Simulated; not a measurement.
**Ir3S: one candidate structure**

Aim: relax Ir3S from this start, Cu3Au (L1_2) type (Pm-3m, No. 221), and see where it ends.

Method: DFT PBE, scalar-relativistic, plane waves, PAW.

## (1) The structure to begin with

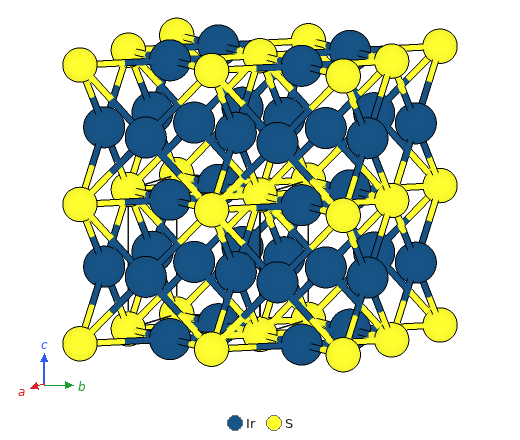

Start, viewed slightly off an axis; iridium blue, sulfur yellow. 2×2×2 cells are drawn. Atoms on the faces are drawn again on the opposite ones.

Coordinates:

```
Ir S
1.0
     3.91267    0.00000    0.00000
     0.00000    3.91267    0.00000
     0.00000    0.00000    3.91267
Ir S
3 1
Direct
  0.00000 0.50000 0.50000
  0.50000 0.00000 0.50000
  0.50000 0.50000 0.00000
  0.00000 0.00000 0.00000
```

## (2) A first look at the start

input.yaml

```yaml
crystal:
  lattice:
    - [3.9126732024, 0.0, 0.0]
    - [0.0, 3.9126732024, 0.0]
    - [0.0, 0.0, 3.9126732024]
  atoms:
    - { symbol: Ir, position: [0.0, 0.5, 0.5], spin: 1.0 }
    - { symbol: Ir, position: [0.5, 0.0, 0.5], spin: 1.0 }
    - { symbol: Ir, position: [0.5, 0.5, 0.0], spin: 1.0 }
    - { symbol: S, position: [0.0, 0.0, 0.0] }
basis:
  ecutwfc: 420
kpoints:
  mp_grid: { grid: [6, 6, 6] }
hamiltonian:
  xc: pbe
scf:
  occupations: { method: gaussian, width: 0.1 }
  lower_state_search: "off"
output:
  forces: true
  stress: true
  eigenvalues: true
  populations: true
magnetization:
  spin_polarized: true
```

Launch:

```bash
> dft run input.yaml --threads 1 --pin off --max-ram 2560MiB --backend cpu --events-out ev --progress --plain --runs-dir out
```

Standard output, cut to the lines that bear on the results:

```text
[...]
SCF converged after 14 iterations
Magnetization: 0.0000 μB (28.5000 up, 28.5000 down)
Absolute magnetization: 0.0000 μB (∫|ρ↑−ρ↓|, with the PAW one-centre terms)
Spin contamination: 0.0000 ħ² per cell (⟨S²⟩ above its minimum at these occupations)
Per-site moments (μB) at R_I (Å): [(9.55660645053243e-7, 1.1412545735183692), (9.556606448389463e-7, 1.1412545735183692), (9.556606451117724e-7, 1.1412545735183692), (4.327654467268438e-6, 1.1412545735183692)]
Free energy (F): -36705.063497 eV
[...]
E sigma→0 (E₀):  -36705.049155 eV
Entropy (-TS):   -0.028684 eV (-7.171 meV/atom)
Fermi energy:    20.859310 eV
[...]
--- Forces (eV/Å), atoms counted from 1 ---
  atom   1  Ir     0.00000000     0.00000000     0.00000000
  atom   2  Ir     0.00000000    -0.00000000     0.00000000
  atom   3  Ir     0.00000000    -0.00000000    -0.00000000
  atom   4  S     -0.00000000     0.00000000     0.00000000
[...]
--- Stress (GPa, compression-positive) ---
       -6.554880      -0.000000       0.000000
        0.000000      -6.554880       0.000000
       -0.000000       0.000000      -6.554880
  P = ⅓ Tr σ = -6.5549 GPa (-65.549 kbar)
--- Band table (eV; the first three rows and the last of 40) ---
[...]
--- Löwdin populations: 4 sites ---
  site symbol       q [e]    m [muB]
     0     Ir     16.8098     0.0000
     1     Ir     16.8098     0.0000
     2     Ir     16.8098     0.0000
     3      S      5.9391     0.0000
  spilling = 0.011080 (of n_electrons = 57.000000)
```

Run time: 3.9 s. Hardware: 1 thread of Intel Xeon 6975P-C (Granite Rapids), shared host; peak memory 0.41 GiB.

Per atom:

| atom | Löwdin electrons |
| --- | --- |
| Ir1 | 16.81 |
| Ir2 | 16.81 |
| Ir3 | 16.81 |
| S4 | 5.94 |

The Löwdin counts miss 0.63 of the 57 electrons, which the atomic orbitals do not span, so they are no charges.

From the probe: pressure -6.6 GPa, largest force 0.00 eV/Å, gap on this mesh none (metal). With stress or forces this large, a rough relaxation on a coarse mesh goes ahead of the careful one.

## (3) Coarse relaxation

input.yaml

```yaml
crystal:
  lattice:
    - [3.9126732024, 0.0, 0.0]
    - [0.0, 3.9126732024, 0.0]
    - [0.0, 0.0, 3.9126732024]
  atoms:
    - { symbol: Ir, position: [0.0, 0.5, 0.5] }
    - { symbol: Ir, position: [0.5, 0.0, 0.5] }
    - { symbol: Ir, position: [0.5, 0.5, 0.0] }
    - { symbol: S, position: [0.0, 0.0, 0.0] }
basis:
  ecutwfc: 420
kpoints:
  mp_grid: { grid: [4, 4, 4] }
hamiltonian:
  xc: pbe
scf:
  occupations: { method: gaussian, width: 0.1 }
  lower_state_search: "off"
output:
  forces: true
  stress: true
  eigenvalues: true
relax:
  adjacent_minimum: "off"
  f_tol: 0.04
  max_steps: 70
  cell: { stress_tol: 0.4 }
```

Launch:

```bash
> dft run input.yaml --threads 1 --pin off --max-ram 2560MiB --backend cpu --events-out ev --progress --plain --runs-dir out
```

Standard output:

```text
Warning: RAYON_NUM_THREADS=1 ignored (pool sized by the plan → 1); use --threads N
Engine: dft, x86_64-unknown-linux-gnu
Pseudopotentials: kind: paw
Pseudopotential: Ir, paw, valence charge 17, recommended cutoff 420 eV (normal), Ir.paw
Pseudopotential: S, paw, valence charge 6, recommended cutoff 420 eV (normal), S.paw
Functional definition: PBE
  parameter kappa = 0.804
  parameter beta = 0.06672455060314922
  exchange = pbe_x(kappa = kappa, mu = beta*pi^2/3)
  correlation = pbe_c(beta = beta)
Crystal: 4 atoms, lattice volume = 59.899 Å³
Basis set: ecut = 420 eV, 1189 PW (Γ), exchange–correlation on 54×54×54 points (8 copies of the dense FFT grid, shifted against one another)
Bands: 35, of which v1, the nominal top of the filled ones, is band 29 counted from 1 (28 counted from 0)
Symmetry: 48 space group operations
Space group: Pm-3m (ITA 221), of the structure as read, at distance tolerance 3.9e-5 Å
k-points: 10 of 64
Non-local potential: Ir, projectors of the file, l = 0: 3, l = 1: 2, l = 2: 2, l = 3: 1
Non-local potential: S, projectors of the file, l = 0: 2, l = 1: 2, l = 2: 2
PAW form: soft (Blöchl's): semilocal exchange-correlation on the pseudo side does not see the compensation charge
PAW one-centre angular grid: Ir, 590 points (default); XC on 64 Gauss nodes
PAW one-centre angular grid: S, 110 points (default); XC on 64 Gauss nodes
Initial density: superposition of atomic densities (neutral atoms: chi_scale 0, normalization atom), corrected by the library's trained network
Initial wavefunctions: pseudopotential atomic-orbital guess
Functional: x = pbe(κ = 0.804, μ = 0.2195149727645171), c = pbe(β = 0.06672455060314922)
SCF iter   1: F=—  HF=-36705.062887 eV  |F-HF|=—  |Δ(HF+E_count)|=         —  Δρ=8.79e-3  dr2=1.81e-2  ethr=1.77e-3  ⟨swp⟩=5.6  Hψ=1339  notcnv=0
preconditioner: auto → Resta (q_TF=auto, 2.706 Å⁻¹)  ε∞=16.5  [insulator: Δε(μ)=0.128 eV  Ē_g=6.992 eV  σ=0.100 eV  W_gap=0.63  n_scr=18 (ndim 8)  ℏωp=27.6 eV  f_vac=0.000  D(μ)=2.14/eV (n_scr^D=18)  ε∞_Penn≈16.5]
SCF iter   2: F=—  HF=-36705.062985 eV  |F-HF|=—  |Δ(HF+E_count)|=   9.85e-5  Δρ=4.66e-3  dr2=5.67e-3  ethr=3.17e-5  ⟨swp⟩=1.4  Hψ=439  notcnv=0
SCF iter   3: F=—  HF=-36705.062703 eV  |F-HF|=—  |Δ(HF+E_count)|=   2.82e-4  Δρ=4.28e-4  dr2=1.81e-4  ethr=9.94e-6  ⟨swp⟩=2.3  Hψ=469  notcnv=0
SCF iter   4: F=—  HF=-36705.062670 eV  |F-HF|=—  |Δ(HF+E_count)|=   3.29e-5  Δρ=1.28e-4  dr2=9.93e-6  ethr=3.18e-7  ⟨swp⟩=2.3  Hψ=452  notcnv=0
SCF iter   5: F=—  HF=-36705.062823 eV  |F-HF|=—  |Δ(HF+E_count)|=   1.53e-4  Δρ=2.25e-5  dr2=1.72e-7  ethr=1.74e-8  ⟨swp⟩=2.0  Hψ=470  notcnv=0
SCF iter   6: F=-36705.062823 eV  HF=-36705.062823 eV  |F-HF|=2.73e-9  |Δ(HF+E_count)|=   3.08e-8  Δρ=4.73e-6  dr2=1.10e-8  ethr=1.75e-10  ⟨swp⟩=6.9  Hψ=1283  notcnv=0
SCF 1 converged in 6 iterations: F = -36705.062823 eV  dr2 = 1.10e-8
relax step   1: F+E_penalty+E_count = -36705.06282349 eV  Δ(F+E_penalty+E_count) = +0.000e0 eV  max|allowed force component| = 2.161e-28 eV/Å  Δτ_max = 0.0000 Å  P = -6.335 GPa  Ω = 59.899 Å³  (6 SCF iters, dr2 threshold 1.00e-7 eV, accepted)
Crystal: 4 atoms, lattice volume = 56.071 Å³
Basis set: ecut = 420 eV, 1045 PW (Γ), exchange–correlation on 54×54×54 points (8 copies of the dense FFT grid, shifted against one another)
Initial density: handed on by an earlier stage of this run
Initial wavefunctions: those handed on with the density
iter 1 solved again at ethr=1.63e-5 eV; its pass at ethr=3.10e-3 eV (dr2=9.27e-3 eV) is discarded
SCF iter   1: F=—  HF=-36705.022989 eV  |F-HF|=—  |Δ(HF+E_count)|=         —  Δρ=3.34e-3  dr2=8.87e-3  ethr=1.63e-5  ⟨swp⟩=1.4  Hψ=1573  notcnv=0
preconditioner: auto → Resta (q_TF=auto, 2.736 Å⁻¹)  ε∞=15.3  [insulator: Δε(μ)=0.148 eV  Ē_g=7.527 eV  σ=0.100 eV  W_gap=0.69  n_scr=18 (ndim 8)  ℏωp=28.5 eV  f_vac=0.000  D(μ)=1.97/eV (n_scr^D=18)  ε∞_Penn≈15.3]
SCF iter   2: F=—  HF=-36705.022066 eV  |F-HF|=—  |Δ(HF+E_count)|=   9.22e-4  Δρ=2.01e-3  dr2=3.75e-3  ethr=1.56e-5  ⟨swp⟩=1.0  Hψ=350  notcnv=0
SCF iter   3: F=—  HF=-36705.021316 eV  |F-HF|=—  |Δ(HF+E_count)|=   7.50e-4  Δρ=2.71e-4  dr2=2.94e-5  ethr=6.57e-6  ⟨swp⟩=2.0  Hψ=477  notcnv=0
SCF iter   4: F=—  HF=-36705.021483 eV  |F-HF|=—  |Δ(HF+E_count)|=   1.67e-4  Δρ=4.14e-5  dr2=9.44e-7  ethr=5.16e-8  ⟨swp⟩=2.2  Hψ=503  notcnv=0
iter 5 did not close the SCF: its close was put off for the readings that it lacked (scf_convergence_deferred on its scf_iter line)
SCF iter   5: F=-36705.021483 eV  HF=-36705.021483 eV  |F-HF|=6.16e-9  |Δ(HF+E_count)|=   1.10e-7  Δρ=8.88e-6  dr2=3.73e-8  ethr=1.66e-9  ⟨swp⟩=2.1  Hψ=493  notcnv=0
SCF iter   6: F=-36705.021483 eV  HF=-36705.021483 eV  |F-HF|=1.38e-10  |Δ(HF+E_count)|=  3.86e-10  Δρ=1.37e-6  dr2=8.31e-10  ethr=6.54e-11  ⟨swp⟩=2.0  Hψ=1015  notcnv=0
SCF 2 converged in 6 iterations: F = -36705.021483 eV  dr2 = 8.31e-10
relax step   2: F+E_penalty+E_count = -36705.02148330 eV  Δ(F+E_penalty+E_count) = +4.134e-2 eV  max|allowed force component| = 1.530e-29 eV/Å  Δτ_max = 0.0000 Å  P = +11.068 GPa  Ω = 56.071 Å³  energy of the carried Pulay correction = +1.489e-3 eV  (6 SCF iters, dr2 threshold 4.00e-7 eV, rejected (line search))
Crystal: 4 atoms, lattice volume = 58.447 Å³
iter 1 solved again at ethr=7.75e-6 eV; its pass at ethr=3.10e-3 eV (dr2=4.42e-3 eV) is discarded
SCF iter   1: F=—  HF=-36705.095645 eV  |F-HF|=—  |Δ(HF+E_count)|=         —  Δρ=2.09e-3  dr2=3.73e-3  ethr=7.75e-6  ⟨swp⟩=1.0  Hψ=1551  notcnv=0
preconditioner: auto → Resta (q_TF=auto, 2.717 Å⁻¹)  ε∞=16.1  [insulator: Δε(μ)=0.154 eV  Ē_g=7.176 eV  σ=0.100 eV  W_gap=0.71  n_scr=18 (ndim 8)  ℏωp=27.9 eV  f_vac=0.000  D(μ)=2.08/eV (n_scr^D=18)  ε∞_Penn≈16.1]
SCF iter   2: F=—  HF=-36705.095284 eV  |F-HF|=—  |Δ(HF+E_count)|=   3.61e-4  Δρ=1.26e-3  dr2=1.58e-3  ethr=6.55e-6  ⟨swp⟩=1.0  Hψ=350  notcnv=0
SCF iter   3: F=—  HF=-36705.094988 eV  |F-HF|=—  |Δ(HF+E_count)|=   2.96e-4  Δρ=1.75e-4  dr2=1.39e-5  ethr=2.77e-6  ⟨swp⟩=2.2  Hψ=490  notcnv=0
SCF iter   4: F=—  HF=-36705.095151 eV  |F-HF|=—  |Δ(HF+E_count)|=   1.63e-4  Δρ=2.71e-5  dr2=3.73e-7  ethr=2.45e-8  ⟨swp⟩=2.2  Hψ=524  notcnv=0
SCF iter   5: F=—  HF=-36705.095157 eV  |F-HF|=—  |Δ(HF+E_count)|=   6.68e-6  Δρ=6.02e-6  dr2=1.76e-8  ethr=6.54e-10  ⟨swp⟩=2.0  Hψ=477  notcnv=0
SCF iter   6: F=-36705.095157 eV  HF=-36705.095157 eV  |F-HF|=2.76e-10  |Δ(HF+E_count)|=  5.82e-11  Δρ=1.33e-6  dr2=1.05e-9  ethr=4.49e-12  ⟨swp⟩=4.1  Hψ=1146  notcnv=0
SCF 3 converged in 6 iterations: F = -36705.095157 eV  dr2 = 1.05e-9
relax step   3: F+E_penalty+E_count = -36705.09515741 eV  Δ(F+E_penalty+E_count) = -3.233e-2 eV  max|allowed force component| = 8.677e-30 eV/Å  Δτ_max = 0.0000 Å  P = -0.529 GPa  Ω = 58.447 Å³  energy of the carried Pulay correction = +5.537e-4 eV  (6 SCF iters, accepted)
Crystal: 4 atoms, lattice volume = 58.318 Å³
Basis set: ecut = 420 eV, 1141 PW (Γ), exchange–correlation on 54×54×54 points (8 copies of the dense FFT grid, shifted against one another)
iter 1 solved again at ethr=2.13e-8 eV; its pass at ethr=3.10e-3 eV (dr2=1.22e-5 eV) is discarded
SCF iter   1: F=—  HF=-36705.095244 eV  |F-HF|=—  |Δ(HF+E_count)|=         —  Δρ=1.14e-4  dr2=1.13e-5  ethr=2.13e-8  ⟨swp⟩=2.0  Hψ=1511  notcnv=0
preconditioner: auto → Resta (q_TF=auto, 2.718 Å⁻¹)  ε∞=16.1  [insulator: Δε(μ)=0.150 eV  Ē_g=7.198 eV  σ=0.100 eV  W_gap=0.70  n_scr=18 (ndim 8)  ℏωp=27.9 eV  f_vac=0.000  D(μ)=2.06/eV (n_scr^D=18)  ε∞_Penn≈16.1]
SCF iter   2: F=—  HF=-36705.095410 eV  |F-HF|=—  |Δ(HF+E_count)|=   1.66e-4  Δρ=6.91e-5  dr2=4.86e-6  ethr=1.98e-8  ⟨swp⟩=1.0  Hψ=350  notcnv=0
iter 3 did not close the SCF: its close was put off for the readings that it lacked (scf_convergence_deferred on its scf_iter line)
SCF iter   3: F=-36705.095409 eV  HF=-36705.095409 eV  |F-HF|=1.13e-8  |Δ(HF+E_count)|=   9.62e-7  Δρ=9.76e-6  dr2=3.58e-8  ethr=8.52e-9  ⟨swp⟩=2.1  Hψ=480  notcnv=0
iter 4 did not close the SCF: its close was put off for the readings that it lacked (scf_convergence_deferred on its scf_iter line)
SCF iter   4: F=-36705.095409 eV  HF=-36705.095409 eV  |F-HF|=9.75e-10  |Δ(HF+E_count)|=   3.28e-9  Δρ=1.57e-6  dr2=2.07e-9  ethr=6.29e-11  ⟨swp⟩=2.0  Hψ=510  notcnv=0
iter 5 did not close the SCF: its close was put off for the readings that it lacked (scf_convergence_deferred on its scf_iter line)
SCF iter   5: F=-36705.095409 eV  HF=-36705.095409 eV  |F-HF|=5.82e-11  |Δ(HF+E_count)|=  2.55e-10  Δρ=3.47e-7  dr2=6.53e-11  ethr=3.63e-12  ⟨swp⟩=2.0  Hψ=474  notcnv=0
SCF iter   6: F=-36705.095409 eV  HF=-36705.095409 eV  |F-HF|=2.18e-11  |Δ(HF+E_count)|=  3.64e-11  Δρ=5.35e-8  dr2=1.18e-12  ethr=1.00e-12  ⟨swp⟩=1.0  Hψ=740  notcnv=0
SCF 4 converged in 6 iterations: F = -36705.095409 eV  dr2 = 1.18e-12
relax step   4: F+E_penalty+E_count = -36705.09540884 eV  Δ(F+E_penalty+E_count) = -2.514e-4 eV  max|allowed force component| = 9.309e-29 eV/Å  Δτ_max = 0.0000 Å  P = +0.030 GPa  Ω = 58.318 Å³  energy of the carried Pulay correction = +6.035e-4 eV  (6 SCF iters, dr2 threshold 4.00e-7 eV, accepted)
Initial wavefunctions: pseudopotential atomic-orbital guess (no wavefunctions were taken with the density)
iter 1 solved again at ethr=1.35e-7 eV; its pass at ethr=3.10e-3 eV (dr2=7.68e-5 eV) is discarded
SCF iter   1: F=—  HF=-36705.094546 eV  |F-HF|=—  |Δ(HF+E_count)|=         —  Δρ=8.27e-5  dr2=6.62e-7  ethr=1.35e-7  ⟨swp⟩=3.0  Hψ=2149  notcnv=0
SCF iter   2: F=—  HF=-36705.094711 eV  |F-HF|=—  |Δ(HF+E_count)|=   1.64e-4  Δρ=4.29e-5  dr2=1.66e-7  ethr=1.16e-9  ⟨swp⟩=2.5  Hψ=631  notcnv=0
iter 3 did not close the SCF: its close was put off for the readings that it lacked (scf_convergence_deferred on its scf_iter line)
SCF iter   3: F=-36705.094711 eV  HF=-36705.094711 eV  |F-HF|=1.31e-10  |Δ(HF+E_count)|=   1.78e-8  Δρ=2.28e-6  dr2=8.22e-10  ethr=2.91e-10  ⟨swp⟩=3.0  Hψ=635  notcnv=0
iter 4 did not close the SCF: its close was put off for the readings that it lacked (scf_convergence_deferred on its scf_iter line)
SCF iter   4: F=-36705.094711 eV  HF=-36705.094711 eV  |F-HF|=2.18e-11  |Δ(HF+E_count)|=  3.64e-10  Δρ=2.46e-7  dr2=2.56e-11  ethr=1.44e-12  ⟨swp⟩=2.0  Hψ=488  notcnv=0
iter 5 did not close the SCF: its close was put off for the readings that it lacked (scf_convergence_deferred on its scf_iter line)
SCF iter   5: F=-36705.094711 eV  HF=-36705.094711 eV  |F-HF|=7.28e-12  |Δ(HF+E_count)|=    0.00e0  Δρ=8.62e-8  dr2=2.54e-12  ethr=1.00e-12  ⟨swp⟩=1.0  Hψ=350  notcnv=0
iter 6 did not close the SCF: its close was put off for the readings that it lacked (scf_convergence_deferred on its scf_iter line)
SCF iter   6: F=-36705.094711 eV  HF=-36705.094711 eV  |F-HF|=1.46e-11  |Δ(HF+E_count)|=    0.00e0  Δρ=7.49e-9  dr2=1.61e-14  ethr=1.00e-12  ⟨swp⟩=1.0  Hψ=350  notcnv=0
SCF iter   7: F=-36705.094711 eV  HF=-36705.094711 eV  |F-HF|=0.00e0  |Δ(HF+E_count)|=    0.00e0  Δρ=1.83e-9  dr2=1.13e-15  ethr=1.00e-12  ⟨swp⟩=1.0  Hψ=740  notcnv=0
SCF 5 converged in 7 iterations: F = -36705.094711 eV  dr2 = 1.13e-15
relax step   5: F+E_penalty+E_count = -36705.09471063 eV  Δ(F+E_penalty+E_count) = +6.982e-4 eV  max|allowed force component| = 8.309e-29 eV/Å  Δτ_max = 0.0000 Å  P = +0.048 GPa  Ω = 58.318 Å³  stress off target by 4.78e-2 GPa  SCF on the basis re-selected at this cell (its energy is not comparable with the rows above)  (7 SCF iters)
basis re-selected at this cell: Δ(F+E_penalty+E_count) = +6.982e-4 eV, ΔP = +0.018 GPa vs the last step (what re-selecting the basis moved, of the pressure what is left beyond the Pulay correction that the steps carried, after the strain that the cell walked since its last selection, with what the two solves' SCF thresholds leave and, on support functions, any second-order correction that the steps lacked; it is no measure of the basis error at this ecutwfc). This SCF's stress stands 4.78e-2 GPa from its target on what of the cell is left free (relax.cell.stress_tol is 4.00e-1 GPa) and its largest allowed force component is 8.31e-29 eV/Å (relax.f_tol is 4.00e-2 eV/Å): within both
SCF converged after 7 iterations
Free energy (F): -36705.094711 eV
Harris-Foulkes:  -36705.094711 eV  (|F-HF|=0.00e0)
Internal energy: -36705.084386 eV  (E = F + TS)
E sigma→0 (E₀):  -36705.089548 eV
Entropy (-TS):   -0.010325 eV (-2.581 meV/atom)
Fermi energy:    21.491977 eV
--- Per-component energies (eV) ---
  E_band       = -364.290937
  E_kinetic    = 1974.943675
  E_local      = -4029.813054  (includes V_loc(G=0)·N_el)
  E_nonlocal   = 250.757730
  E_hartree    = 1563.833946
  E_xc         = -899.332095
  E_vxc        = -985.597923  (∫ρ·V_xc dr)
  E_paw        = -28271.441599  (= ΣΔE_a)
  E_vpaw       = -702.249445  (= ΣTr[D̂ρ^β])
  E_aug_tail   = 0.000187  (compensation charges beyond the density's cutoff)
  E_ewald      = -7294.033176
  E_smearing   = -0.010325  (= −TS)
  E_closure    = 0.000000  (closes the sum)
  Σ components = -36705.094711   (vs F -36705.094711, Δ=0.00e0)
--- Forces (eV/Å), atoms counted from 1 ---
  atom   1  Ir    -0.00000000    -0.00000000    -0.00000000
  atom   2  Ir    -0.00000000    -0.00000000     0.00000000
  atom   3  Ir    -0.00000000    -0.00000000    -0.00000000
  atom   4  S      0.00000000     0.00000000     0.00000000
  max |Σ_I F_I| component: 1.39e-28 eV/Å
--- Stress (GPa, compression-positive) ---
        0.047817       0.000000      -0.000000
        0.000000       0.047817       0.000000
       -0.000000       0.000000       0.047817
  P = ⅓ Tr σ = 0.0478 GPa (0.478 kbar)
--- Band table (eV; the first three rows and the last of 10) ---
  k-point 0: bands = ["-70.8890", "-70.8314", "-70.8314", "-28.0168", "-28.0168", "-28.0168", "-27.6971", "-27.6971", "-27.6971", "-27.5380", "-27.5380", "-27.5380", "5.5469", "13.2566", "15.5246", "15.5246", "15.5916", "15.5916", "15.5916", "16.7366", "16.7366", "16.7366", "18.8489", "19.5263", "19.5263", "19.5263", "21.3727", "21.3727", "22.5910", "23.1751", "23.1751", "23.1751", "27.4588", "27.4588", "27.4588"]
  k-point 1: bands = ["-70.8816", "-70.8387", "-70.8313", "-27.9795", "-27.9795", "-27.9514", "-27.7101", "-27.7101", "-27.7002", "-27.6130", "-27.5636", "-27.5636", "5.9148", "13.1670", "14.4777", "15.1976", "15.1976", "15.8363", "16.2552", "17.1435", "17.1435", "17.2101", "19.0830", "20.2551", "20.5065", "20.5065", "20.8105", "21.3222", "21.6515", "21.6515", "21.7782", "23.1775", "24.6495", "28.0370", "28.0370"]
  k-point 2: bands = ["-70.8698", "-70.8506", "-70.8313", "-27.9308", "-27.9308", "-27.7927", "-27.7813", "-27.7359", "-27.7359", "-27.7032", "-27.5880", "-27.5880", "6.3671", "12.0932", "14.8633", "14.8633", "15.2424", "16.1558", "17.4604", "18.1497", "18.1497", "18.3070", "18.5748", "19.3596", "19.4166", "19.4166", "19.7370", "20.1226", "21.5813", "22.3177", "22.3177", "23.1799", "24.9334", "26.9567", "26.9567"]
  k-point 9: bands = ["-70.8504", "-70.8504", "-70.8504", "-28.1963", "-27.9456", "-27.9456", "-27.9456", "-27.5830", "-27.5830", "-27.5323", "-27.5323", "-27.5323", "6.4445", "14.7841", "14.7841", "14.7841", "15.4657", "15.4657", "15.4657", "17.9420", "17.9420", "17.9420", "19.0792", "19.3786", "19.3786", "19.3786", "20.3292", "20.3292", "21.0487", "22.6215", "22.6215", "22.6215", "26.7699", "26.7699", "26.7699"]
--- Relaxed structure (4 steps of the walk, 3 accepted, 1 SCFs on fresh bases) ---
  F+E_penalty+E_count = -36705.09471063 eV   max|allowed force component| = 8.309e-29 eV/Å   (the final SCF, on the basis selected at the relaxed cell)
  cell:  # Å, volume = 58.3177 Å³
    - [3.8779319895788373, 8.024708101613482e-35, 6.419766481290786e-35]
    - [8.024708101613482e-35, 3.8779319895788373, 2.8086478355647186e-35]
    - [6.419766481290786e-35, 2.8086478355647186e-35, 3.8779319895788373]
  atoms:
    - { symbol: Ir, position: [-2.3829835602239998e-46, 0.49999999999999994, 0.49999999999999994] }
    - { symbol: Ir, position: [0.49999999999999994, -8.697109547522252e-47, 0.49999999999999994] }
    - { symbol: Ir, position: [0.49999999999999994, 0.49999999999999994, 2.5631813569784156e-48] }
    - { symbol: S, position: [4.243627376332896e-47, 3.5208117243201497e-47, 1.2824148664742267e-47] }
```

It took 3.9 s on 1 thread of Intel Xeon 6975P-C (Granite Rapids), shared host; peak memory 0.37 GiB.

Step by step:

| step | E - E(step 1) (eV/cell) | largest force component (eV/Å) | pressure (GPa) | volume (Å³) |
| --- | --- | --- | --- | --- |
| 1 | 0.0000 | 0.0000 | -6.34 | 59.90 |
| 2 | 0.0413 | 0.0000 | 11.07 | 56.07 |
| 3 | -0.0323 | 0.0000 | -0.53 | 58.45 |
| 4 | -0.0326 | 0.0000 | 0.03 | 58.32 |
| 5 | -0.0319 | 0.0000 | 0.05 | 58.32 |

Step 1 is the start. Step 5 repeats the geometry before it on a plane-wave basis chosen anew for that cell, so its energy need not be comparable with the rows above. Step 2 was tried and not accepted.

|  | before | after | change |
| --- | --- | --- | --- |
| a (Å) | 3.913 | 3.878 | -0.9 % |
| b (Å) | 3.913 | 3.878 | -0.9 % |
| c (Å) | 3.913 | 3.878 | -0.9 % |
| volume (Å³/atom) | 14.97 | 14.58 | -2.6 % |
| shortest distance (Å) | 2.767 | 2.742 | -0.9 % |
| space group (0.01 Å) | Pm-3m | Pm-3m | same |

Forces and stress were held to the start's 48 operations: a distortion of lower symmetry was not tested.

[end of part 1 of 2]
